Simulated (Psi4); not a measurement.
# C5H6S (3-methylthiophene) at r2SCAN/cc-pVDZ

What is the vertical ionisation energy of C5H6S (3-methylthiophene) at r2SCAN/cc-pVDZ? 

The results are computed with Psi4 1.11.

5 further runs of the same task are left out: 3 that didn't finish, 2 set aside as unsound or not needed.

## Step 1: The structure to begin with

C5H6S: 12 atoms, total charge 0, spin state singlet. SMILES: `Cc1ccsc1`. The shape is that of a PBE0-D4/def2-TZVP optimisation.

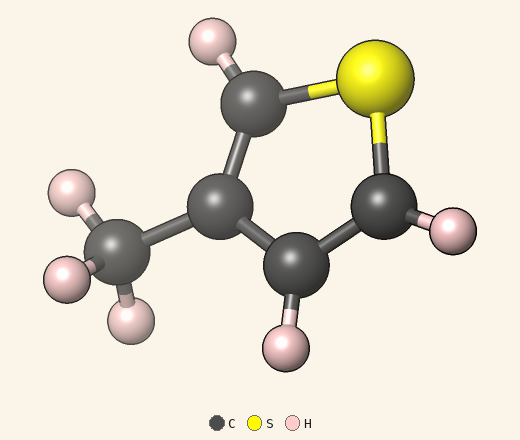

Viewed from a chosen angle; carbon dark grey, sulfur yellow, hydrogen pink.

## Step 2: Energy and forces at r2SCAN/cc-pVDZ

Input file calc.dat:

```
memory 1600 MB

molecule {
  0 1
  C     -0.559360    -0.591360     1.528550
  C     -0.158900     0.026180     0.229440
  C      0.775370    -0.553790    -0.673670
  C      0.977320     0.197620    -1.791100
  S      0.036710     1.618980    -1.762770
  C     -0.635610     1.213700    -0.247630
  H     -1.290180     0.026330     2.051760
  H     -1.001710    -1.579720     1.376020
  H      0.304250    -0.721100     2.186730
  H      1.276270    -1.496870    -0.493190
  H      1.628230    -0.010670    -2.626420
  H     -1.352420     1.870700     0.222270
  units angstrom
  symmetry c1
}

set basis cc-pVDZ
set puream true
set e_convergence 1e-09
set d_convergence 1e-08
set scf_type pk
set dft_radial_points 99
set dft_spherical_points 590

e, wfn = gradient("r2scan", return_wfn=True)
oeprop(wfn, "MULLIKEN_CHARGES", "MAYER_INDICES", "QUADRUPOLE", title="R2SCAN")
print_variables()
```

Launch:

```bash
$ psi4 -n 1 calc.dat calc.out
```

calc.out:

```text
[...]
  Running in c1 symmetry.
[...]
  Nuclear repulsion =  271.800942630183158
[...]
  Multiplicity = 1
[...]
  Nalpha       = 26
  Nbeta        = 26
[...]
    Number of basis functions: 118
[...]
   @RKS iter   1:  -591.57149708670204    4.44856e-01   8.75797e-03 ADIIS/DIIS
[...]
   @RKS iter  13:  -592.19649966411350   -4.72937e-11   9.87693e-09 DIIS
[...]
  @RKS Final Energy:  -592.19649966411350
   => Energetics <=
    Nuclear Repulsion Energy =            271.8009426301831581
    One-Electron Energy =               -1349.4998374423817040
    Two-Electron Energy =                 540.4763835730987012
    DFT Exchange-Correlation Energy =     -54.9739884250137720
    Empirical Dispersion Energy =           0.0000000000000000
    VV10 Nonlocal Energy =                  0.0000000000000000
    Total Energy =                       -592.1964996641135031
[...]
  -Total Gradient:
     Atom            X                  Y                   Z
    ------   -----------------  -----------------  -----------------
       1       -0.000297908330    -0.001339863517     0.001906875587
       2       -0.000910849144     0.006981054508    -0.005866681589
       3       -0.000381790267     0.005367524450    -0.005030880122
       4       -0.005391767749     0.003065804031     0.005505231513
       5        0.002322304542    -0.015553432390     0.012597033136
       6        0.005614534703    -0.004377047707    -0.004483436376
       7        0.003966442208    -0.003148151759    -0.003067434121
       8        0.002343502015     0.005516674152     0.000540853464
       9       -0.004599448305     0.000963401403    -0.003767633855
      10       -0.003098322013     0.005762103994    -0.001046662765
      11       -0.004176933802     0.001068022832     0.005644117899
      12        0.004623295672    -0.004417847479    -0.002834986659
[...]
 Multipole Moments:
 ------------------------------------------------------------------------------------
     Multipole            Electronic (a.u.)      Nuclear  (a.u.)        Total (a.u.)
 ------------------------------------------------------------------------------------
 L = 1.  Multiply by 2.5417464519 to convert [e a0] to [Debye]
 Dipole X            :          0.7256221           -0.7256392           -0.0000171
 Dipole Y            :          4.5862013           -4.8245980           -0.2383967
 Dipole Z            :         -6.0011314            6.2525281            0.2513968
 Magnitude           :                                                    0.3464582
 L = 2.  Multiply by 1.3450342976 to convert [e a0^2] to [Debye ang]
 Quadrupole XX       :       -112.0811515           80.5645638          -31.5165878
 Quadrupole XY       :         24.9529106          -26.8019119           -1.8490013
[...]
```

Wall time 94 s (1 thread of Intel Xeon 6975P-C (Granite Rapids), shared host); peak memory 0.85 GiB.

## Step 3: The doublet cation, same level

Input file calc.py:

```python
import psi4

psi4.set_memory('1600 MB')
psi4.set_num_threads(1)
psi4.set_output_file('output.dat', False)

molecule = psi4.geometry("""
1 2
C     -0.559360    -0.591360     1.528550
C     -0.158900     0.026180     0.229440
C      0.775370    -0.553790    -0.673670
C      0.977320     0.197620    -1.791100
S      0.036710     1.618980    -1.762770
C     -0.635610     1.213700    -0.247630
H     -1.290180     0.026330     2.051760
H     -1.001710    -1.579720     1.376020
H      0.304250    -0.721100     2.186730
H      1.276270    -1.496870    -0.493190
H      1.628230    -0.010670    -2.626420
H     -1.352420     1.870700     0.222270
units angstrom
symmetry c1
no_reorient
no_com
""")

psi4.set_options({
    'basis': 'cc-pVDZ',
    'reference': 'uks',
    'puream': True,
    'e_convergence': 1e-09,
    'd_convergence': 1e-08,
    'scf_type': 'pk',
    'dft_radial_points': 99,
    'dft_spherical_points': 590,
    'maxiter': 100,
})

e, wfn = psi4.gradient("r2scan", return_wfn=True)
psi4.oeprop(wfn, "MULLIKEN_CHARGES", "MAYER_INDICES", "DIPOLE")
print('gradient / Eh bohr^-1')
print(e.np.round(6))
print(f'energy = {wfn.energy():.10f} Eh')
```

Launch:

```bash
$ python calc.py
```

output.dat:

```text
[...]
  Running in c1 symmetry.
[...]
  Nuclear repulsion =  271.800942630183158
[...]
  Multiplicity = 2
[...]
  Nalpha       = 26
  Nbeta        = 25
[...]
    Number of basis functions: 118
[...]
   @UKS iter   1:  -591.33350706298677    6.82846e-01   8.00919e-03 ADIIS/DIIS
[...]
   @UKS iter  22:  -591.88441509542361   -2.72848e-12   4.58661e-09 DIIS
[...]
   @S^2 Observed:                7.722086064E-01
[...]
  @UKS Final Energy:  -591.88441509542361
   => Energetics <=
    Nuclear Repulsion Energy =            271.8009426301831581
    One-Electron Energy =               -1337.7640104551514924
    Two-Electron Energy =                 528.7560003627584138
    DFT Exchange-Correlation Energy =     -54.6773476332138344
    Empirical Dispersion Energy =           0.0000000000000000
    VV10 Nonlocal Energy =                  0.0000000000000000
    Total Energy =                       -591.8844150954236056
[...]
  -Total Gradient:
     Atom            X                  Y                   Z
    ------   -----------------  -----------------  -----------------
       1        0.003690952294    -0.012637537698     0.007651419143
       2       -0.032287750785     0.073056775775    -0.024647519521
       3        0.009199739171     0.016240478456    -0.031961872629
       4       -0.005336396462     0.002385947019     0.006144471919
       5        0.017831201653    -0.039756826336     0.012945092102
       6        0.011866662381    -0.047281412593     0.030499195646
       7        0.003330356455    -0.002716196114    -0.002553758022
       8        0.000383152122     0.007039048399     0.002285648246
       9       -0.006720538401     0.002353123685    -0.002138950702
      10       -0.002463097076     0.005303842527    -0.001592535572
      11       -0.005743761944     0.001832203131     0.007367226262
      12        0.006237488962    -0.005886054619    -0.003908793297
[...]
 Multipole Moments:
 ------------------------------------------------------------------------------------
     Multipole            Electronic (a.u.)      Nuclear  (a.u.)        Total (a.u.)
 ------------------------------------------------------------------------------------
 L = 1.  Multiply by 2.5417464519 to convert [e a0] to [Debye]
 Dipole X            :         -4.6855334            4.8088239            0.1232905
 Dipole Y            :        -48.0547312           48.6537392            0.5990080
 Dipole Z            :         58.1563798          -58.9851743           -0.8287945
 Magnitude           :                                                    1.0300056
[...]
```

The script printed:

```text
gradient / Eh bohr^-1
[[ 0.003691 -0.012638  0.007651]
 [-0.032288  0.073057 -0.024648]
 [ 0.0092    0.01624  -0.031962]
 [-0.005336  0.002386  0.006144]
 [ 0.017831 -0.039757  0.012945]
 [ 0.011867 -0.047281  0.030499]
 [ 0.00333  -0.002716 -0.002554]
 [ 0.000383  0.007039  0.002286]
 [-0.006721  0.002353 -0.002139]
 [-0.002463  0.005304 -0.001593]
 [-0.005744  0.001832  0.007367]
 [ 0.006237 -0.005886 -0.003909]]
energy = -591.8844150954 Eh
```

Wall time 3.1 min (1 thread of Intel Xeon 6975P-C (Granite Rapids), shared host); peak memory 0.84 GiB.

## Step 4: Results

At r2SCAN/cc-pVDZ:

| quantity | value |
| --- | --- |
| singlet C5H6S: total energy | -592.19650 Eh |
| singlet C5H6S: dipole moment | 0.88 D |
| singlet C5H6S: HOMO energy | -5.73 eV |
| singlet C5H6S: LUMO energy | -0.77 eV |
| singlet C5H6S: HOMO–LUMO gap | 4.96 eV |
| singlet C5H6S: largest force on an atom | 1.036 eV/Å |
| doublet cation: total energy | -591.88442 Eh |
| doublet cation: HOMO energy (highest over α and β) | -12.05 eV |
| doublet cation: LUMO energy (lowest over α and β) | -11.18 eV |
| doublet cation: ⟨S²⟩ | 0.772 |
| doublet cation: largest force on an atom | 4.298 eV/Å |
| vertical ionisation energy (to the doublet cation) | 8.492 eV |

**Reading.** The vertical ionisation energy comes to 8.49 eV (196 kcal/mol). The largest force (singlet C5H6S) is 1.04 eV/Å: the shape isn't a stationary point for this species at this level. The negative HOMO energy of the first species, 5.73 eV, lies 2.77 eV below that difference. Mulliken charges (singlet C5H6S) run from -0.16 on C6 to +0.15 on S5; they depend strongly on the basis.
